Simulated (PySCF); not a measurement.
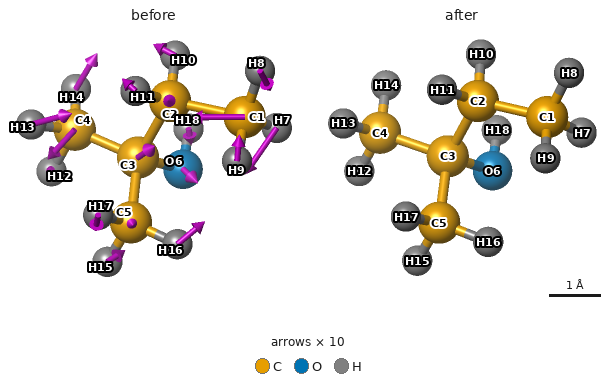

The structure of C₅H₁₂O before (left) and after (right) a relaxation, at one scale. The purple arrows give the displacements, 10 times their true length.

Style: ball-and-stick. Shown at a tilt.

The start comes from MMFF94s. Its atoms were then displaced at random by about 0.03 Å.

The calculation used PBE0-D3(BJ)/def2-SVP geometry optimisation, gas phase in PySCF. 

### What changed between the two?

The energy falls by 90.1 kJ/mol in 8 geometry steps. The atom that moves furthest after the best rigid fit is H7 (0.11 Å). By element the largest moves are H 0.11 Å, C 0.11 Å, O 0.05 Å. Some distances before and after: C1–C2 1.623 → 1.519 Å, C3–C4 1.448 → 1.527 Å, C4–H12 1.176 → 1.100 Å, C4–H14 1.032 → 1.103 Å. Bond angles that change, for instance: H12–C4–H13 97.7° → 108.6°, C3–C4–H13 120.2° → 111.6°, C3–C4–H14 118.7° → 110.7°.

The PBE0-D3(BJ)/def2-SVP geometry optimisation behind this (18 atoms in its input) took 1.9 min on one thread of Arm Neoverse N1, with a peak memory of 0.57 GiB. The host was shared with other jobs, which can slow a run.
